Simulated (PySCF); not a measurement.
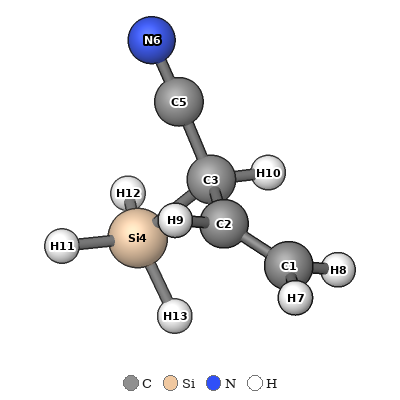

The molecule: C₄H₇NSi, SMILES C=C[C@@H]([SiH3])C#N.

Kohn-Sham orbital energies near the frontier, PBE0/def2-SVPD, PySCF, at a GFN2-xTB geometry (no frequency check), isolated molecule; empty levels in grey, levels within 0.03 eV side by side.

Where do the frontier orbitals lie?

HOMO at −7.89 eV, LUMO at −0.58 eV, 7.31 eV apart.

On which atoms do HOMO and LUMO mostly sit?

HOMO: C1 32 %, C2 27 %, C3 12 %. LUMO: C1 29 %, C2 27 %, Si4 10 % (Löwdin shares).

List the levels with the atoms that carry most of them (a dash for levels above zero or within 0.03 eV of another, where shares mean little).

| orbital | energy (eV) | Löwdin shares |
| --- | --- | --- |
| LUMO+1 | 0.04 | – |
| LUMO | −0.58 | C1 29 %, C2 27 %, Si4 10 % |
| HOMO | −7.89 | C1 32 %, C2 27 %, C3 12 % |
| HOMO−1 | −9.15 | N6 37 %, C5 26 %, C2 10 % |
| HOMO−2 | −9.58 | N6 41 %, C5 31 %, C3 10 % |

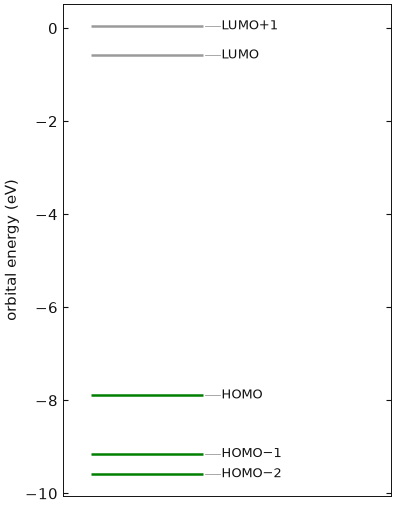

Note: the tight-binding geometry is rougher than a DFT one and adds to the error; one conformer of a flexible molecule; empty levels above zero depend strongly on the basis.

The TDDFT PBE0/def2-SVPD run behind this (13 atoms in its input) needed 19 s (wall time) on one thread of Arm Neoverse V2, with a peak memory of 0.74 GiB. The host was shared with other jobs, which can slow a run.
